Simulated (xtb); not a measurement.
# CH4AlFO2 (SMILES [OH][AlH][O]CF), step by step

Aim: a structure relaxation (GFN0-xTB), then the harmonic vibrations (GFN0-xTB) of CH4AlFO2. 

The results are computed with xtb 6.7.1.

3 further runs of the same task are left out: 3 set aside as unsound or not needed.

## 1. Starting point

The species is CH4AlFO2 (9 atoms), meant as a singlet with charge 0. As SMILES, `[OH][AlH][O]CF`. Geometry: a rough force-field guess. This is one conformer, not always the lowest. The run starts from this shape.

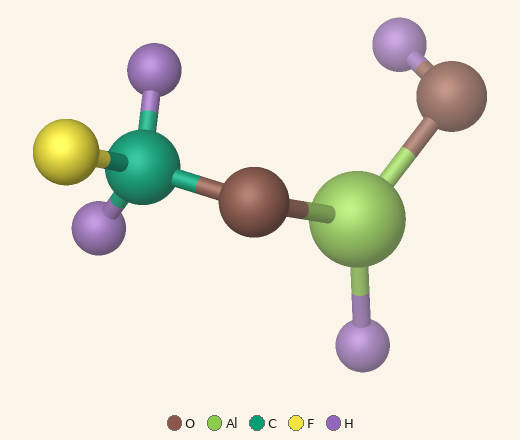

Viewed from a chosen angle; oxygen brown, aluminium green, carbon teal, fluorine yellow, hydrogen purple.

## 2. A structure relaxation at GFN0-xTB (run 1)

mol.coord

```
$coord
     -0.229790696754      2.818715487492      3.710855190928  o
      1.425420415805      0.443329748837      1.980432978608  al
     -0.354512620980     -2.196050729428      0.438416460913  o
     -0.815983740613     -1.510458091413     -2.023140789024  c
     -2.234223197145     -3.538134223137     -3.142992490478  f
     -0.716017228621      4.215978984040      2.381810807478  h
      4.487154682924      0.621719895002      1.764626255176  h
      0.828455933036     -1.117017112266     -3.190613588818  h
     -2.223451758235      0.174421721303     -1.951709141513  h
$end
```

On the command line:

```sh
$ xtb mol.coord --gfn 0 -o vtight --pop --json | tee mol.out
```

Output:

```text
* xtb version 6.7.1
[...]
          :  # basis functions                  34          :
[...]
          :  # electrons                        30          :
[...]
 Zeroth order Hamiltonian       ...        0 min,  0.000 sec ( 17.979%)
[...]
   *** GEOMETRY OPTIMIZATION CONVERGED AFTER 113 ITERATIONS ***
[...]
         ::                     SUMMARY                     ::
         :::::::::::::::::::::::::::::::::::::::::::::::::::::
         :: total energy             -16.068717974227 Eh    ::
         :: gradient norm              0.000100289495 Eh/a0 ::
         :: HOMO-LUMO gap              4.759641888868 eV    ::
         ::.................................................::
         :: H0 energy                -16.031803298388 Eh    ::
         :: repulsion energy           0.111900495982 Eh    ::
         :: electrostat energy        -0.122805799876 Eh    ::
         :: -> Gsolv                   0.000000000000 Eh    ::
         ::    -> Gsasa                0.000000000000 Eh    ::
         ::    -> Gshift               0.000000000000 Eh    ::
         :: dispersion energy         -0.001791945535 Eh    ::
         :: short-range corr.         -0.024217426410 Eh    ::
         :: add. restraining           0.000000000000 Eh    ::
         :: total charge              -0.000000000000 e     ::
         :::::::::::::::::::::::::::::::::::::::::::::::::::::
[...]
        15        2.0000           -0.4163686             -11.3300 (HOMO)
        16                         -0.2414549              -6.5703 (LUMO)
[...]
     #   Z          covCN         q      C6AA      α(0)
     1   8          1.542    -0.619    25.523     6.828
     2  13          2.472     0.447   138.179    23.141
     3   8          1.588    -0.461    21.943     6.334
     4   6          3.599     0.422    16.790     5.988
     5   9          0.791    -0.242    11.732     3.946
     6   1          0.807     0.375     0.533     1.147
     7   1          0.880     0.037     2.501     2.476
     8   1          0.924     0.021     2.717     2.578
     9   1          0.924     0.021     2.718     2.578
[...]
          | TOTAL ENERGY              -16.068717974227 Eh   |
          | GRADIENT NORM               0.000100289495 Eh/α |
          | HOMO-LUMO GAP               4.759641888868 eV   |
           -------------------------------------------------
[...]
```

Standard error:

```text
normal termination of xtb
```

Run time: 0.19 s. Hardware: 1 thread of Arm Neoverse V1, shared host.

Steps, from the record of the run:

```
step  energy from the first frame kept (eV)
   0                                 0.0000
   5                                -0.6928
  10                                -0.8882
  15                                -1.0308
  20                                -1.1094
  25                                -1.1493
  30                                -1.1617
  35                                -1.1634
  40                                -1.1641
  45                                -1.1669
  50                                -1.1680
  55                                -1.1056
  60                                -1.1749
  65                                -1.1812
  70                                -1.1883
  75                                -1.1940
  80                                -1.2023
  85                                -1.2076
  90                                -1.2087
  95                                -1.2141
 100                                -1.2159
 105                                -1.2162
 110                                -1.2162
 112                                -1.2162
```

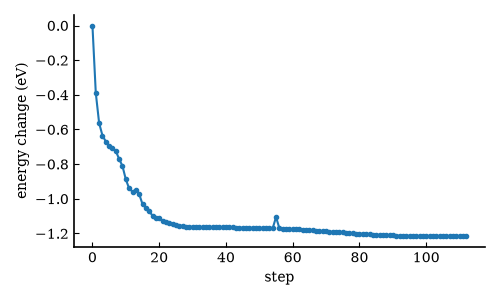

Energy along the run.

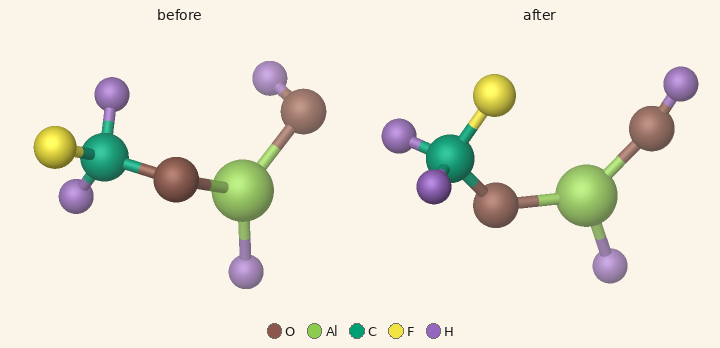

Before and after, at one scale.

After the run. Bond lengths: O1–Al2 1.625 Å, Al2–O3 1.653 Å, O3–C4 1.375 Å, C4–F5 1.369 Å, O1–H6 0.947 Å, Al2–H7 1.552 Å, C4–H8 1.091 Å, C4–H9 1.091 Å. Some angles: O1–Al2–O3 132.4°, Al2–O3–C4 131.9°, O3–C4–F5 106.7°, O1–Al2–H7 116.8°, O3–Al2–H7 110.8°, Al2–O1–H6 166.9°, O3–C4–H8 112.9°, O3–C4–H9 112.9°, F5–C4–H8 106.3°, F5–C4–H9 106.3°.

## 3. Vibrational wavenumbers at GFN0-xTB (imaginary cutoff -100 1/cm) (run 2)

detailed.inp

```
$chrg 0
$spin 0
$hess
   step=0.001
$thermo
   imagthr=-100
$end
```

coord

```
$coord
     -0.157281905353      1.993320910778      3.556445669284  o
      1.768953728001      0.973019981570      1.393824195001  al
      1.305366115108     -0.591824427710     -1.269763674920  o
     -0.855686886492     -1.472644671660     -2.412216500824  c
     -2.830261714113     -0.811788548617     -0.877815579411  f
     -1.564485361316      2.419945480673      4.575197023070  h
      4.622761429627      1.514615488888      1.802005037921  h
     -0.903459162922     -3.528931256910     -2.562770981172  h
     -1.218835555861     -0.583226173843     -4.237200608420  h
$end
```

On the command line:

```sh
$ xtb coord --pop --json --gfn 0 --input detailed.inp --hess --parallel 1 | tee coord.out
```

Output (excerpt; [...] marks lines left out):

```text
* xtb version 6.7.1
[...]
          :  # basis functions                  34          :
[...]
          :  # electrons                        30          :
[...]
 Zeroth order Hamiltonian       ...        0 min,  0.000 sec ( 16.613%)
[...]
         ::                     SUMMARY                     ::
         :::::::::::::::::::::::::::::::::::::::::::::::::::::
         :: total energy             -16.068717973957 Eh    ::
         :: gradient norm              0.000099824104 Eh/a0 ::
         :: HOMO-LUMO gap              4.759648844041 eV    ::
         ::.................................................::
         :: H0 energy                -16.031804057730 Eh    ::
         :: repulsion energy           0.111901417877 Eh    ::
         :: electrostat energy        -0.122806029207 Eh    ::
         :: -> Gsolv                   0.000000000000 Eh    ::
         ::    -> Gsasa                0.000000000000 Eh    ::
         ::    -> Gshift               0.000000000000 Eh    ::
         :: dispersion energy         -0.001791945907 Eh    ::
         :: short-range corr.         -0.024217358990 Eh    ::
         :: add. restraining           0.000000000000 Eh    ::
         :: total charge               0.000000000000 e     ::
         :::::::::::::::::::::::::::::::::::::::::::::::::::::
[...]
        15        2.0000           -0.4163684             -11.3300 (HOMO)
        16                         -0.2414545              -6.5703 (LUMO)
[...]
 projected vibrational frequencies (cm⁻¹)
eigval :       -0.00    -0.00    -0.00    -0.00     0.00     0.00
eigval :       44.49    54.86   141.29   178.37   249.42   254.47
eigval :      364.86   493.73   553.06   582.74   748.05  1022.44
eigval :     1086.81  1170.01  1175.26  1300.55  1465.04  1644.79
eigval :     3049.47  3051.79  3662.61
 reduced masses (amu)
    1:      8.68    2:      6.73    3:      9.02    4:      6.82    5:      8.27    6:      6.76
    7:      3.14    8:      9.45    9:     14.85   10:      3.26   11:      1.34   12:      1.10
[...]
          | TOTAL ENERGY              -16.068717973957 Eh   |
          | TOTAL ENTHALPY            -16.009115682598 Eh   |
          | TOTAL FREE ENERGY         -16.050037951093 Eh   |
          | GRADIENT NORM               0.000099824104 Eh/α |
[...]
```

Standard error:

```text
normal termination of xtb
```

It also wrote vibspectrum:

```text
$vibrational spectrum
#  mode     symmetry     wave number   IR intensity    selection rules
#                         cm**(-1)      (km*mol⁻¹)        IR
     1                      -0.00         0.00000          -
     2                      -0.00         0.00000          -
     3                      -0.00         0.00000          -
     4                      -0.00         0.00000          -
     5                       0.00         0.00000          -
     6                       0.00         0.00000          -
     7        a             44.49         0.77244         YES
     8        a             54.86         2.66966         YES
     9        a            141.29         8.95403         YES
    10        a            178.37        23.93061         YES
    11        a            249.42        26.34726         YES
    12        a            254.47        98.94197         YES
    13        a            364.86       132.02805         YES
    14        a            493.73         4.94105         YES
    15        a            553.06         3.68722         YES
    16        a            582.74         0.34738         YES
    17        a            748.05         0.40023         YES
    18        a           1022.44         0.00003         NO
    19        a           1086.81         3.73070         YES
    20        a           1170.01         2.79513         YES
    21        a           1175.26         0.02704         YES
    22        a           1300.55         0.03555         YES
    23        a           1465.04         8.25649         YES
    24        a           1644.79        34.71500         YES
    25        a           3049.47        15.49966         YES
    26        a           3051.79         5.36725         YES
    27        a           3662.61        22.57787         YES
$end
```

It took 0.1 s on 1 thread of Arm Neoverse V1, shared host.

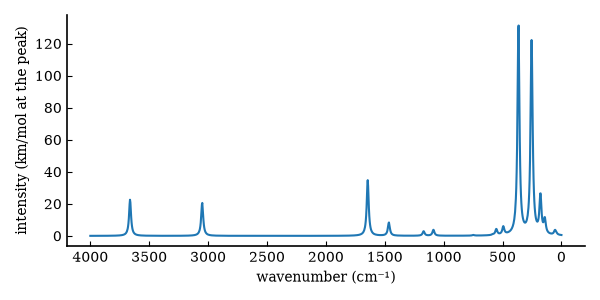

Harmonic infrared spectrum, unscaled, lines broadened by 10 cm⁻¹.

## 4. Summary of results

| quantity | value |
| --- | --- |
| run 1, GFN0-xTB: total energy at the end | -16.06872 Eh |
| run 1, GFN0-xTB: dipole moment | 2.24 D |
| run 1, GFN0-xTB: HOMO energy | -11.33 eV |
| run 1, GFN0-xTB: LUMO energy | -6.57 eV |
| run 1, GFN0-xTB: HOMO–LUMO gap | 4.76 eV |
| run 1, GFN0-xTB: dispersion energy | -4.70 kJ/mol |
| run 1, GFN0-xTB: mean polarisability (D4 model) | 55.0 bohr³ |
| run 2, GFN0-xTB: lowest harmonic wavenumber | 44 cm⁻¹ |
| run 2, GFN0-xTB: highest harmonic wavenumber | 3663 cm⁻¹ |
| run 2, GFN0-xTB: zero-point energy | 133.3 kJ/mol |

The optimisation (run 1, GFN0-xTB) took 113 steps and changed the energy by -1.216 eV. All 21 modes (run 2, GFN0-xTB) are real, so the shape is a minimum at this level.
